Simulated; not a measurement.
Molecular dynamics of SiH5 (part 1 of 5)

The run: molecular dynamics of SiH5, multiplicity 2. Method and program: UKS PBE-D4/def2-TZVP.

It belongs to a series of runs on one base structure; here: dynamics from the highest image of the converged band. Figures and captions count atoms from 1; the log counts them from 0 in places.

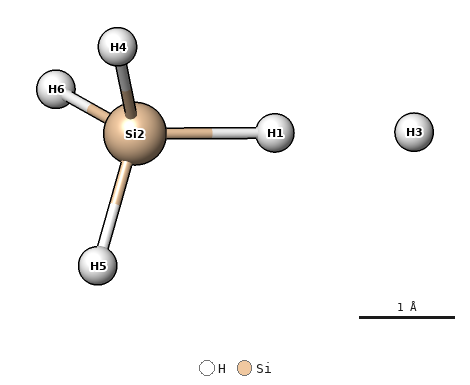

Figure 1. The structure as given in the input (ball-and-stick view, seen at a tilt; atoms are numbered from 1 in the order of the input). Bond lengths as drawn: H–Si 1.49 to 1.53 Å.

## Summary

| quantity | value |
| --- | --- |
| outcome | finished |
| mean temperature over the second half | 1082 K |
| trajectory | 200 steps, 100 fs |
| ensemble | nve |
| temperature in the input | 300.0 K |
| time step | 0.5 fs |
| potential energy (last step) | −7951.9325 eV |
| mean-field energy (last step) | −7951.8916 eV |
| ⟨S²⟩ (last step) | 0.753 |
| largest force (length of the vector) (last step) | 3.745 eV/Å |
| hardware | 2 threads of Arm Neoverse V1, 24 GiB of memory available, shared host |
| wall time | 2.4 min (CPU time 4.5 min) |
| peak memory | 0.11 GiB |

## Notes

So short a trajectory is not equilibrated.

## Input
```yaml
crystal:
  periodic: [false, false, false]
  atoms:
    - { symbol: H, position_ang: [-0.860144, -0.495595, -0.184479] }
    - { symbol: Si, position_ang: [0.442421, 0.254896, 0.094881] }
    - { symbol: H, position_ang: [-2.157441, -1.243041, -0.462703] }
    - { symbol: H, position_ang: [0.421167, 0.764067, 1.498907] }
    - { symbol: H, position_ang: [0.560806, 1.399027, -0.857981] }
    - { symbol: H, position_ang: [1.593291, -0.679352, -0.088625] }
magnetization:
  spin_polarized: true
  initial_magnetization: 1
basis:
  gaussian: { orbitals: def2-TZVP }
hamiltonian:
  xc: pbe
  dispersion: d4
md:
  timestep: 0.5
  n_steps: 200
  ensemble: nve
  temperature: 300.0
  initial_velocities: maxwell_boltzmann
  seed: 8534
```

Launch command:
```bash
dft run input.yaml --threads 2 --pin off --max-ram 3072MiB --backend cpu --events-out ev --progress --plain --runs-dir out
```

## Output
```
Engine: dft, aarch64-unknown-linux-gnu
Functional definition: PBE
  parameter kappa = 0.804
  parameter beta = 0.06672455060314922
  exchange = pbe_x(kappa = kappa, mu = beta*pi^2/3)
  correlation = pbe_c(beta = beta)
472 factors; their error is unknown
mean field evaluation 1: about -7950.7977 eV, gradient 9.9e0 eV
mean field evaluation 2: about -7951.3508 eV, gradient 6.1e0 eV
mean field evaluation 4: about -7951.6826 eV, gradient 2.5e-1 eV
mean field evaluation 8: about -7951.6761 eV, gradient 2.2e-3 eV
mean field -7951.67605713 eV, -292.2187052599 hartree, gradient 3.5e-5 eV, S^2 0.752356; 0 other end points of the search recorded, 0 dependent functions left out
the calculation of the forces begins
reference -7951.67609535 eV, -292.2187066645 hartree; 10, 9 occupied and 57, 58 virtual orbitals, 472 factors
md step     0: t =     0.00 fs  T =   300.0 K  F+E_penalty+E_count = -7951.73510306 eV  E_kin = 0.155112 eV  conserved = -7951.57999106 eV  (25 SCF iters)
these checks for a lower state are left out or cut short: starts, cluster_reference, orbital_swaps, neighbouring_geometries, increment
472 factors; their error is unknown
mean field evaluation 16: about -7951.6807 eV, gradient 1.7e-3 eV
mean field -7951.67347596 eV, -292.2186104037 hartree, gradient 8.1e-5 eV, S^2 0.752582; 0 other end points of the search recorded, 0 dependent functions left out
the calculation of the forces begins
reference -7951.67351421 eV, -292.2186118092 hartree; 10, 9 occupied and 57, 58 virtual orbitals, 472 factors
md step     1: t =     0.50 fs  T =   295.1 K  F+E_penalty+E_count = -7951.73252169 eV  E_kin = 0.152585 eV  conserved = -7951.57993711 eV  (24 SCF iters)
[... from here on the SCF iterations and repeated set-up lines of each step are left out, up to the last step ...]
md step     2: t =     1.00 fs  T =   281.3 K  F+E_penalty+E_count = -7951.72532435 eV  E_kin = 0.145463 eV  conserved = -7951.57986174 eV  (25 SCF iters)
md step     3: t =     1.50 fs  T =   260.7 K  F+E_penalty+E_count = -7951.71457093 eV  E_kin = 0.134794 eV  conserved = -7951.57977731 eV  (26 SCF iters)
md step     4: t =     2.00 fs  T =   235.6 K  F+E_penalty+E_count = -7951.70149144 eV  E_kin = 0.121798 eV  conserved = -7951.57969390 eV  (26 SCF iters)
md step     5: t =     2.50 fs  T =   208.3 K  F+E_penalty+E_count = -7951.68732679 eV  E_kin = 0.107708 eV  conserved = -7951.57961894 eV  (26 SCF iters)
md step     6: t =     3.00 fs  T =   181.1 K  F+E_penalty+E_count = -7951.67320891 eV  E_kin = 0.093652 eV  conserved = -7951.57955727 eV  (26 SCF iters)
md step     7: t =     3.50 fs  T =   155.8 K  F+E_penalty+E_count = -7951.66007958 eV  E_kin = 0.080568 eV  conserved = -7951.57951149 eV  (26 SCF iters)
md step     8: t =     4.00 fs  T =   133.8 K  F+E_penalty+E_count = -7951.64864437 eV  E_kin = 0.069162 eV  conserved = -7951.57948225 eV  (23 SCF iters)
md step     9: t =     4.50 fs  T =   115.8 K  F+E_penalty+E_count = -7951.63935734 eV  E_kin = 0.059889 eV  conserved = -7951.57946861 eV  (23 SCF iters)
md step    10: t =     5.00 fs  T =   102.4 K  F+E_penalty+E_count = -7951.63243218 eV  E_kin = 0.052964 eV  conserved = -7951.57946833 eV  (23 SCF iters)
md step    11: t =     5.50 fs  T =    93.6 K  F+E_penalty+E_count = -7951.62787484 eV  E_kin = 0.048397 eV  conserved = -7951.57947822 eV  (22 SCF iters)
md step    12: t =     6.00 fs  T =    89.0 K  F+E_penalty+E_count = -7951.62553162 eV  E_kin = 0.046037 eV  conserved = -7951.57949461 eV  (22 SCF iters)
md step    13: t =     6.50 fs  T =    88.3 K  F+E_penalty+E_count = -7951.62514613 eV  E_kin = 0.045632 eV  conserved = -7951.57951377 eV  (22 SCF iters)
md step    14: t =     7.00 fs  T =    90.7 K  F+E_penalty+E_count = -7951.62641781 eV  E_kin = 0.046885 eV  conserved = -7951.57953236 eV  (21 SCF iters)
md step    15: t =     7.50 fs  T =    95.8 K  F+E_penalty+E_count = -7951.62905489 eV  E_kin = 0.049507 eV  conserved = -7951.57954785 eV  (22 SCF iters)
md step    16: t =     8.00 fs  T =   103.0 K  F+E_penalty+E_count = -7951.63281488 eV  E_kin = 0.053256 eV  conserved = -7951.57955887 eV  (22 SCF iters)
md step    17: t =     8.50 fs  T =   112.1 K  F+E_penalty+E_count = -7951.63752702 eV  E_kin = 0.057962 eV  conserved = -7951.57956546 eV  (23 SCF iters)
md step    18: t =     9.00 fs  T =   122.9 K  F+E_penalty+E_count = -7951.64309219 eV  E_kin = 0.063523 eV  conserved = -7951.57956922 eV  (23 SCF iters)
md step    19: t =     9.50 fs  T =   135.2 K  F+E_penalty+E_count = -7951.64945868 eV  E_kin = 0.069886 eV  conserved = -7951.57957311 eV  (24 SCF iters)
md step    20: t =    10.00 fs  T =   148.9 K  F+E_penalty+E_count = -7951.65657654 eV  E_kin = 0.076996 eV  conserved = -7951.57958101 eV  (24 SCF iters)
md step    21: t =    10.50 fs  T =   163.9 K  F+E_penalty+E_count = -7951.66433794 eV  E_kin = 0.084741 eV  conserved = -7951.57959689 eV  (25 SCF iters)
md step    22: t =    11.00 fs  T =   179.7 K  F+E_penalty+E_count = -7951.67251751 eV  E_kin = 0.092894 eV  conserved = -7951.57962352 eV  (26 SCF iters)
md step    23: t =    11.50 fs  T =   195.5 K  F+E_penalty+E_count = -7951.68073013 eV  E_kin = 0.101069 eV  conserved = -7951.57966143 eV  (26 SCF iters)
md step    24: t =    12.00 fs  T =   210.3 K  F+E_penalty+E_count = -7951.68842462 eV  E_kin = 0.108717 eV  conserved = -7951.57970787 eV  (26 SCF iters)
md step    25: t =    12.50 fs  T =   222.7 K  F+E_penalty+E_count = -7951.69492693 eV  E_kin = 0.115170 eV  conserved = -7951.57975664 eV  (26 SCF iters)
md step    26: t =    13.00 fs  T =   231.6 K  F+E_penalty+E_count = -7951.69953626 eV  E_kin = 0.119738 eV  conserved = -7951.57979871 eV  (26 SCF iters)
md step    27: t =    13.50 fs  T =   235.6 K  F+E_penalty+E_count = -7951.70166292 eV  E_kin = 0.121839 eV  conserved = -7951.57982376 eV  (27 SCF iters)
md step    28: t =    14.00 fs  T =   234.3 K  F+E_penalty+E_count = -7951.70098245 eV  E_kin = 0.121159 eV  conserved = -7951.57982300 eV  (27 SCF iters)
md step    29: t =    14.50 fs  T =   227.8 K  F+E_penalty+E_count = -7951.69756658 eV  E_kin = 0.117775 eV  conserved = -7951.57979182 eV  (27 SCF iters)
md step    30: t =    15.00 fs  T =   217.0 K  F+E_penalty+E_count = -7951.69194912 eV  E_kin = 0.112217 eV  conserved = -7951.57973214 eV  (26 SCF iters)
md step    31: t =    15.50 fs  T =   203.9 K  F+E_penalty+E_count = -7951.68509256 eV  E_kin = 0.105439 eV  conserved = -7951.57965319 eV  (26 SCF iters)
md step    32: t =    16.00 fs  T =   190.8 K  F+E_penalty+E_count = -7951.67824476 eV  E_kin = 0.098675 eV  conserved = -7951.57957007 eV  (26 SCF iters)
md step    33: t =    16.50 fs  T =   180.3 K  F+E_penalty+E_count = -7951.67270820 eV  E_kin = 0.093208 eV  conserved = -7951.57950005 eV  (22 SCF iters)
md step    34: t =    17.00 fs  T =   174.3 K  F+E_penalty+E_count = -7951.66957774 eV  E_kin = 0.090120 eV  conserved = -7951.57945756 eV  (22 SCF iters)
md step    35: t =    17.50 fs  T =   174.2 K  F+E_penalty+E_count = -7951.66952038 eV  E_kin = 0.090070 eV  conserved = -7951.57944996 eV  (22 SCF iters)
md step    36: t =    18.00 fs  T =   180.2 K  F+E_penalty+E_count = -7951.67266072 eV  E_kin = 0.093185 eV  conserved = -7951.57947561 eV  (26 SCF iters)
md step    37: t =    18.50 fs  T =   191.6 K  F+E_penalty+E_count = -7951.67860066 eV  E_kin = 0.099076 eV  conserved = -7951.57952508 eV  (26 SCF iters)
md step    38: t =    19.00 fs  T =   206.9 K  F+E_penalty+E_count = -7951.68655609 eV  E_kin = 0.106971 eV  conserved = -7951.57958471 eV  (26 SCF iters)
md step    39: t =    19.50 fs  T =   224.2 K  F+E_penalty+E_count = -7951.69555886 eV  E_kin = 0.115918 eV  conserved = -7951.57964077 eV  (26 SCF iters)
md step    40: t =    20.00 fs  T =   241.7 K  F+E_penalty+E_count = -7951.70466362 eV  E_kin = 0.124981 eV  conserved = -7951.57968256 eV  (25 SCF iters)
md step    41: t =    20.50 fs  T =   258.0 K  F+E_penalty+E_count = -7951.71311392 eV  E_kin = 0.133411 eV  conserved = -7951.57970341 eV  (26 SCF iters)
md step    42: t =    21.00 fs  T =   272.2 K  F+E_penalty+E_count = -7951.72045003 eV  E_kin = 0.140750 eV  conserved = -7951.57970023 eV  (25 SCF iters)
md step    43: t =    21.50 fs  T =   284.1 K  F+E_penalty+E_count = -7951.72656462 eV  E_kin = 0.146892 eV  conserved = -7951.57967224 eV  (27 SCF iters)
md step    44: t =    22.00 fs  T =   294.2 K  F+E_penalty+E_count = -7951.73172596 eV  E_kin = 0.152107 eV  conserved = -7951.57961914 eV  (27 SCF iters)
md step    45: t =    22.50 fs  T =   303.7 K  F+E_penalty+E_count = -7951.73659108 eV  E_kin = 0.157051 eV  conserved = -7951.57954044 eV  (26 SCF iters)
md step    46: t =    23.00 fs  T =   314.8 K  F+E_penalty+E_count = -7951.74222161 eV  E_kin = 0.162786 eV  conserved = -7951.57943559 eV  (26 SCF iters)
md step    47: t =    23.50 fs  T =   330.3 K  F+E_penalty+E_count = -7951.75010156 eV  E_kin = 0.170796 eV  conserved = -7951.57930539 eV  (26 SCF iters)
md step    48: t =    24.00 fs  T =   353.9 K  F+E_penalty+E_count = -7951.76213630 eV  E_kin = 0.182980 eV  conserved = -7951.57915624 eV  (26 SCF iters)
md step    49: t =    24.50 fs  T =   389.8 K  F+E_penalty+E_count = -7951.78057049 eV  E_kin = 0.201559 eV  conserved = -7951.57901172 eV  (27 SCF iters)
md step    50: t =    25.00 fs  T =   442.4 K  F+E_penalty+E_count = -7951.80765608 eV  E_kin = 0.228713 eV  conserved = -7951.57894270 eV  (26 SCF iters)
md step    51: t =    25.50 fs  T =   513.7 K  F+E_penalty+E_count = -7951.84467096 eV  E_kin = 0.265609 eV  conserved = -7951.57906189 eV  (27 SCF iters, 3 dispersion substeps)
md step    52: t =    26.00 fs  T =   600.3 K  F+E_penalty+E_count = -7951.88994399 eV  E_kin = 0.310364 eV  conserved = -7951.57957981 eV  (28 SCF iters, 3 dispersion substeps)
md step    53: t =    26.50 fs  T =   686.8 K  F+E_penalty+E_count = -7951.93594012 eV  E_kin = 0.355125 eV  conserved = -7951.58081540 eV  (44 SCF iters, 3 dispersion substeps)
md step    54: t =    27.00 fs  T =   737.2 K  F+E_penalty+E_count = -7951.96395685 eV  E_kin = 0.381181 eV  conserved = -7951.58277555 eV  (27 SCF iters, 3 dispersion substeps)
md step    55: t =    27.50 fs  T =   721.3 K  F+E_penalty+E_count = -7951.95789126 eV  E_kin = 0.372943 eV  conserved = -7951.58494872 eV  (27 SCF iters, 3 dispersion substeps)
md step    56: t =    28.00 fs  T =   595.4 K  F+E_penalty+E_count = -7951.89273187 eV  E_kin = 0.307836 eV  conserved = -7951.58489546 eV  (27 SCF iters, 3 dispersion substeps)
md step    57: t =    28.50 fs  T =   390.6 K  F+E_penalty+E_count = -7951.78214482 eV  E_kin = 0.201964 eV  conserved = -7951.58018077 eV  (27 SCF iters, 3 dispersion substeps)
md step    58: t =    29.00 fs  T =   251.0 K  F+E_penalty+E_count = -7951.70420059 eV  E_kin = 0.129763 eV  conserved = -7951.57443734 eV  (27 SCF iters, 3 dispersion substeps)
md step    59: t =    29.50 fs  T =   319.7 K  F+E_penalty+E_count = -7951.74123508 eV  E_kin = 0.165289 eV  conserved = -7951.57594625 eV  (27 SCF iters, 3 dispersion substeps)
md step    60: t =    30.00 fs  T =   559.1 K  F+E_penalty+E_count = -7951.87176237 eV  E_kin = 0.289081 eV  conserved = -7951.58268160 eV  (27 SCF iters, 3 dispersion substeps)
md step    61: t =    30.50 fs  T =   793.1 K  F+E_penalty+E_count = -7951.99639079 eV  E_kin = 0.410087 eV  conserved = -7951.58630392 eV  (25 SCF iters, 3 dispersion substeps)
md step    62: t =    31.00 fs  T =   900.7 K  F+E_penalty+E_count = -7952.05119265 eV  E_kin = 0.465691 eV  conserved = -7951.58550128 eV  (26 SCF iters, 3 dispersion substeps)
md step    63: t =    31.50 fs  T =   881.0 K  F+E_penalty+E_count = -7952.03863871 eV  E_kin = 0.455526 eV  conserved = -7951.58311249 eV  (26 SCF iters, 3 dispersion substeps)
md step    64: t =    32.00 fs  T =   794.7 K  F+E_penalty+E_count = -7951.99230979 eV  E_kin = 0.410901 eV  conserved = -7951.58140849 eV  (27 SCF iters, 3 dispersion substeps)
md step    65: t =    32.50 fs  T =   668.2 K  F+E_penalty+E_count = -7951.92539057 eV  E_kin = 0.345510 eV  conserved = -7951.57988029 eV  (27 SCF iters, 3 dispersion substeps)
md step    66: t =    33.00 fs  T =   546.1 K  F+E_penalty+E_count = -7951.86140996 eV  E_kin = 0.282364 eV  conserved = -7951.57904574 eV  (27 SCF iters, 3 dispersion substeps)
md step    67: t =    33.50 fs  T =   459.9 K  F+E_penalty+E_count = -7951.81635966 eV  E_kin = 0.237783 eV  conserved = -7951.57857712 eV  (29 SCF iters, 3 dispersion substeps)
md step    68: t =    34.00 fs  T =   425.2 K  F+E_penalty+E_count = -7951.79810798 eV  E_kin = 0.219827 eV  conserved = -7951.57828082 eV  (27 SCF iters, 3 dispersion substeps)
md step    69: t =    34.50 fs  T =   451.3 K  F+E_penalty+E_count = -7951.81146923 eV  E_kin = 0.233364 eV  conserved = -7951.57810565 eV  (27 SCF iters, 3 dispersion substeps)
md step    70: t =    35.00 fs  T =   543.5 K  F+E_penalty+E_count = -7951.85914014 eV  E_kin = 0.281002 eV  conserved = -7951.57813847 eV  (27 SCF iters, 3 dispersion substeps)
md step    71: t =    35.50 fs  T =   699.6 K  F+E_penalty+E_count = -7951.94035329 eV  E_kin = 0.361710 eV  conserved = -7951.57864367 eV  (27 SCF iters, 3 dispersion substeps)
md step    72: t =    36.00 fs  T =   901.1 K  F+E_penalty+E_count = -7952.04606985 eV  E_kin = 0.465885 eV  conserved = -7951.58018524 eV  (26 SCF iters, 3 dispersion substeps)
md step    73: t =    36.50 fs  T =  1091.7 K  F+E_penalty+E_count = -7952.14711172 eV  E_kin = 0.564427 eV  conserved = -7951.58268457 eV  (26 SCF iters, 3 dispersion substeps)
md step    74: t =    37.00 fs  T =  1224.3 K  F+E_penalty+E_count = -7952.21965157 eV  E_kin = 0.633020 eV  conserved = -7951.58663144 eV  (27 SCF iters, 3 dispersion substeps)
md step    75: t =    37.50 fs  T =  1205.4 K  F+E_penalty+E_count = -7952.21278642 eV  E_kin = 0.623263 eV  conserved = -7951.58952380 eV  (26 SCF iters, 3 dispersion substeps)
md step    76: t =    38.00 fs  T =   989.5 K  F+E_penalty+E_count = -7952.09741584 eV  E_kin = 0.511618 eV  conserved = -7951.58579749 eV  (27 SCF iters, 3 dispersion substeps)
md step    77: t =    38.50 fs  T =   722.5 K  F+E_penalty+E_count = -7951.94849621 eV  E_kin = 0.373579 eV  conserved = -7951.57491680 eV  (27 SCF iters, 3 dispersion substeps)
md step    78: t =    39.00 fs  T =   684.5 K  F+E_penalty+E_count = -7951.92593855 eV  E_kin = 0.353936 eV  conserved = -7951.57200285 eV  (27 SCF iters, 3 dispersion substeps)
md step    79: t =    39.50 fs  T =   941.6 K  F+E_penalty+E_count = -7952.06915941 eV  E_kin = 0.486869 eV  conserved = -7951.58229077 eV  (25 SCF iters, 3 dispersion substeps)
md step    80: t =    40.00 fs  T =  1244.9 K  F+E_penalty+E_count = -7952.23317898 eV  E_kin = 0.643652 eV  conserved = -7951.58952696 eV  (25 SCF iters, 3 dispersion substeps)
md step    81: t =    40.50 fs  T =  1370.3 K  F+E_penalty+E_count = -7952.29699047 eV  E_kin = 0.708503 eV  conserved = -7951.58848767 eV  (26 SCF iters, 3 dispersion substeps)
md step    82: t =    41.00 fs  T =  1302.0 K  F+E_penalty+E_count = -7952.25765538 eV  E_kin = 0.673203 eV  conserved = -7951.58445189 eV  (27 SCF iters, 3 dispersion substeps)
md step    83: t =    41.50 fs  T =  1139.1 K  F+E_penalty+E_count = -7952.17052778 eV  E_kin = 0.588942 eV  conserved = -7951.58158572 eV  (27 SCF iters, 3 dispersion substeps)
md step    84: t =    42.00 fs  T =   943.7 K  F+E_penalty+E_count = -7952.06721540 eV  E_kin = 0.487948 eV  conserved = -7951.57926788 eV  (27 SCF iters, 3 dispersion substeps)
md step    85: t =    42.50 fs  T =   784.0 K  F+E_penalty+E_count = -7951.98349413 eV  E_kin = 0.405352 eV  conserved = -7951.57814167 eV  (27 SCF iters, 3 dispersion substeps)
md step    86: t =    43.00 fs  T =   701.4 K  F+E_penalty+E_count = -7951.94029253 eV  E_kin = 0.362651 eV  conserved = -7951.57764119 eV  (28 SCF iters, 3 dispersion substeps)
md step    87: t =    43.50 fs  T =   712.7 K  F+E_penalty+E_count = -7951.94604607 eV  E_kin = 0.368495 eV  conserved = -7951.57755076 eV  (24 SCF iters, 3 dispersion substeps)
md step    88: t =    44.00 fs  T =   820.3 K  F+E_penalty+E_count = -7952.00209517 eV  E_kin = 0.424142 eV  conserved = -7951.57795339 eV  (27 SCF iters, 3 dispersion substeps)
md step    89: t =    44.50 fs  T =  1009.7 K  F+E_penalty+E_count = -7952.10132984 eV  E_kin = 0.522080 eV  conserved = -7951.57924984 eV  (27 SCF iters, 3 dispersion substeps)
md step    90: t =    45.00 fs  T =  1231.9 K  F+E_penalty+E_count = -7952.21897877 eV  E_kin = 0.636966 eV  conserved = -7951.58201250 eV  (26 SCF iters, 3 dispersion substeps)
md step    91: t =    45.50 fs  T =  1417.4 K  F+E_penalty+E_count = -7952.31869858 eV  E_kin = 0.732847 eV  conserved = -7951.58585197 eV  (26 SCF iters, 3 dispersion substeps)
md step    92: t =    46.00 fs  T =  1473.9 K  F+E_penalty+E_count = -7952.35245211 eV  E_kin = 0.762063 eV  conserved = -7951.59038918 eV  (27 SCF iters, 3 dispersion substeps)
md step    93: t =    46.50 fs  T =  1299.9 K  F+E_penalty+E_count = -7952.26186496 eV  E_kin = 0.672100 eV  conserved = -7951.58976489 eV  (26 SCF iters, 3 dispersion substeps)
md step    94: t =    47.00 fs  T =   969.9 K  F+E_penalty+E_count = -7952.08023339 eV  E_kin = 0.501488 eV  conserved = -7951.57874568 eV  (25 SCF iters, 3 dispersion substeps)
md step    95: t =    47.50 fs  T =   790.8 K  F+E_penalty+E_count = -7951.97859440 eV  E_kin = 0.408878 eV  conserved = -7951.56971670 eV  (26 SCF iters, 3 dispersion substeps)
md step    96: t =    48.00 fs  T =   969.2 K  F+E_penalty+E_count = -7952.07977513 eV  E_kin = 0.501109 eV  conserved = -7951.57866661 eV  (25 SCF iters, 3 dispersion substeps)
md step    97: t =    48.50 fs  T =  1300.1 K  F+E_penalty+E_count = -7952.26198295 eV  E_kin = 0.672192 eV  conserved = -7951.58979143 eV  (26 SCF iters, 3 dispersion substeps)
md step    98: t =    49.00 fs  T =  1474.7 K  F+E_penalty+E_count = -7952.35299251 eV  E_kin = 0.762460 eV  conserved = -7951.59053208 eV  (24 SCF iters, 3 dispersion substeps)
md step    99: t =    49.50 fs  T =  1416.1 K  F+E_penalty+E_count = -7952.31818335 eV  E_kin = 0.732165 eV  conserved = -7951.58601833 eV  (25 SCF iters, 3 dispersion substeps)
md step   100: t =    50.00 fs  T =  1224.7 K  F+E_penalty+E_count = -7952.21527595 eV  E_kin = 0.633226 eV  conserved = -7951.58205006 eV  (26 SCF iters, 3 dispersion substeps)
md step   101: t =    50.50 fs  T =  1000.2 K  F+E_penalty+E_count = -7952.09629915 eV  E_kin = 0.517127 eV  conserved = -7951.57917203 eV  (26 SCF iters, 3 dispersion substeps)
md step   102: t =    51.00 fs  T =   817.2 K  F+E_penalty+E_count = -7952.00019267 eV  E_kin = 0.422525 eV  conserved = -7951.57766813 eV  (25 SCF iters, 3 dispersion substeps)
md step   103: t =    51.50 fs  T =   730.7 K  F+E_penalty+E_count = -7951.95490301 eV  E_kin = 0.377795 eV  conserved = -7951.57710841 eV  (26 SCF iters, 3 dispersion substeps)
md step   104: t =    52.00 fs  T =   759.7 K  F+E_penalty+E_count = -7951.97003244 eV  E_kin = 0.392808 eV  conserved = -7951.57722445 eV  (27 SCF iters, 3 dispersion substeps)
md step   105: t =    52.50 fs  T =   900.1 K  F+E_penalty+E_count = -7952.04352166 eV  E_kin = 0.465390 eV  conserved = -7951.57813212 eV  (28 SCF iters, 3 dispersion substeps)
md step   106: t =    53.00 fs  T =  1119.6 K  F+E_penalty+E_count = -7952.15923900 eV  E_kin = 0.578862 eV  conserved = -7951.58037651 eV  (27 SCF iters, 3 dispersion substeps)
md step   107: t =    53.50 fs  T =  1345.7 K  F+E_penalty+E_count = -7952.27951847 eV  E_kin = 0.695802 eV  conserved = -7951.58371677 eV  (27 SCF iters, 3 dispersion substeps)
md step   108: t =    54.00 fs  T =  1495.4 K  F+E_penalty+E_count = -7952.36205029 eV  E_kin = 0.773169 eV  conserved = -7951.58888082 eV  (25 SCF iters, 3 dispersion substeps)
md step   109: t =    54.50 fs  T =  1439.4 K  F+E_penalty+E_count = -7952.33624467 eV  E_kin = 0.744214 eV  conserved = -7951.59203104 eV  (25 SCF iters, 3 dispersion substeps)
```
